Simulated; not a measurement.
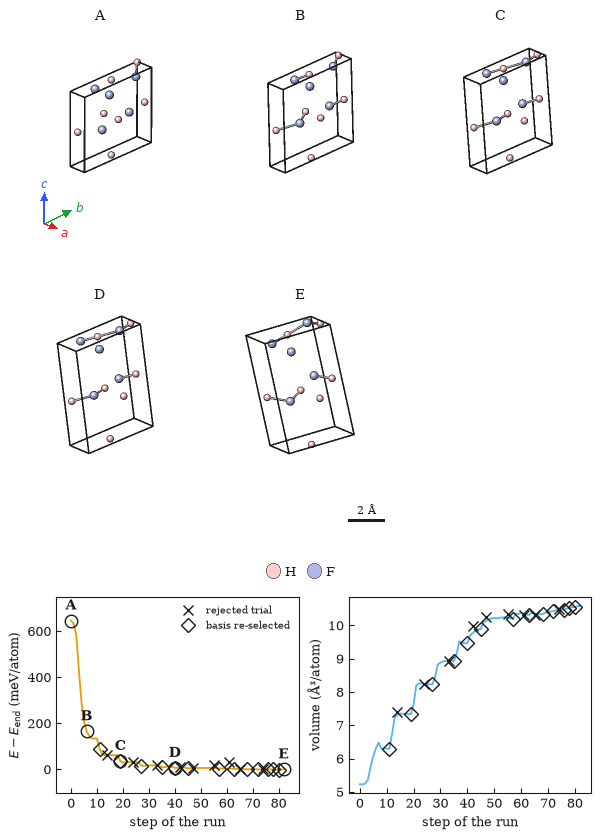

Frames of a relaxation of a crystal of HF (built on the BeS-216 type type), marked on the history of the run. A ball-and-stick model of the cell of the calculation, reduced to other axes, seen slightly off an axis. Lengths and directions refer to the drawn axes.

Case: shaken.

Level of theory: DFT, PBEsol, plane waves, PAW. (plane-wave cutoff 420 eV; k-point mesh 8 × 8 × 8; occupations fermi dirac; smearing width 0.05 eV; no spin polarisation; cell and atoms relaxed; force threshold 0.01 eV/Å; at most 120 steps)

What happens along the run?

Answer. The run was cut off at its time limit before the relaxation converged, so the last structure is only a point on the way. After 60 accepted moves (82 points after the start) the energy has fallen by 646 meV per atom. The largest force component goes from 0.65 to 0.00033 eV/Å. Pressure: −0.58 GPa at the start and 0.00 GPa at the end. The line search rejected the trial steps at points 14, 24, 33, 42, 47, 55, 61, 65 and more of the run. At 13 points the geometry stayed and the basis and grid were re-selected for the new cell (energy shift of 44.5 meV per atom at most each time). The largest move relative to the cell is that of an H atom, 1.07 Å roughly along [3 1 −1]. By element the largest moves are H 1.07 Å, F 0.91 Å. Cell: a 2.465 → 3.299 Å (+33.8 %), b 4.258 → 3.964 Å (−6.9 %), c 4.268 → 6.480 Å (+51.8 %), α 69.1° → 89.7°, β 89.8° → 89.9°, γ 89.7° → 90.0°. Volume +102.5 %. Near-neighbour distances that change, for instance: F–H 1.498 → 1.025 Å, F–H 1.463 → 1.025 Å, F–H 1.428 → 1.025 Å, F–H 1.485 → 1.327 Å. New bonds form: F–H (1.46 → 1.03 Å), F–H (1.49 → 1.03 Å), F–H (1.50 → 1.03 Å). The space group stays P1 (No. 1). From step 0 to 6: an H atom moves most (0.69 Å), volume +20.7 %, energy −481 meV per atom. From step 6 to 19: an H atom moves most (0.37 Å), volume +16.3 %, energy −129 meV per atom. From step 19 to 40: F atoms move most (0.05 Å), volume +29.0 %, energy −29.9 meV per atom. From step 40 to 82: F atoms move most (0.44 Å), volume +11.9 %, energy −6.4 meV per atom.

| step | E − E(0), meV/atom | largest force component, eV/Å | pressure, GPa | volume, Å³/atom | note |
| --- | --- | --- | --- | --- | --- |
| 0 | 0.00 | 0.6455 | -0.58 | 5.230 |  |
| 1 | -13.13 | 0.6112 | -0.65 | 5.228 |  |
| 2 | -61.73 | 1.4557 | 0.25 | 5.252 |  |
| 3 | -211.34 | 1.2751 | 5.11 | 5.366 |  |
| 4 | -351.69 | 1.4282 | 3.33 | 5.757 |  |
| 5 | -436.86 | 1.7358 | 12.46 | 6.078 |  |
| 6 | -480.85 | 0.5827 | 3.85 | 6.313 |  |
| 7 | -500.71 | 0.1813 | -2.28 | 6.485 |  |
| 8 | -511.87 | 0.0160 | 0.39 | 6.296 |  |
| 9 | -512.02 | 0.0087 | -0.08 | 6.307 |  |
| 10 | -512.08 | 0.0013 | 0.01 | 6.302 |  |
| 14 | -581.60 | 0.3328 | -2.51 | 7.412 | rejected |
| 18 | -584.37 | 0.0028 | 0.00 | 7.341 |  |
| 21 | -614.94 | 0.0386 | 0.30 | 8.198 |  |
| 25 | -614.87 | 0.0022 | 0.06 | 8.226 |  |
| 29 | -629.22 | 0.0239 | 0.26 | 8.829 |  |
| 33 | -628.35 | 0.0338 | 0.07 | 8.936 | rejected |
| 37 | -633.89 | 0.0853 | -0.21 | 9.528 |  |
| 40 | -639.94 | 0.0107 | 0.30 | 9.466 | same geometry, new basis |
| 44 | -638.07 | 0.0009 | 0.00 | 9.890 |  |
| 48 | -640.13 | 0.0013 | 0.03 | 10.183 |  |
| 52 | -639.82 | 0.0061 | -0.01 | 10.230 |  |
| 55 | -625.27 | 1.1620 | -4.37 | 10.334 | rejected |
| 59 | -641.83 | 0.0470 | 0.13 | 10.348 |  |
| 63 | -643.95 | 0.0030 | 0.12 | 10.321 | same geometry, new basis |
| 67 | -644.69 | 0.0078 | -0.01 | 10.338 |  |
| 71 | -645.45 | 0.0009 | 0.00 | 10.420 |  |
| 74 | -645.93 | 0.0263 | -0.10 | 10.482 | rejected |
| 78 | -646.44 | 0.0007 | 0.03 | 10.515 | same geometry, new basis |
| 82 | -646.29 | 0.0003 | 0.00 | 10.594 |  |

Limits of the set-up: layers or molecules are held without a dispersion correction, so their spacing is unreliable.

The PBEsol relaxation behind this (8 atoms in its input) was stopped at its time limit after 25 min of wall time on 2 threads of Arm Neoverse V1, with a peak memory of 0.77 GiB. Command: `dft run input.yaml --threads 2 --pin off --max-ram 2211MiB --backend cpu --events-out ev --progress --plain --runs-dir out`. The host was shared with other jobs. The program was a development build.
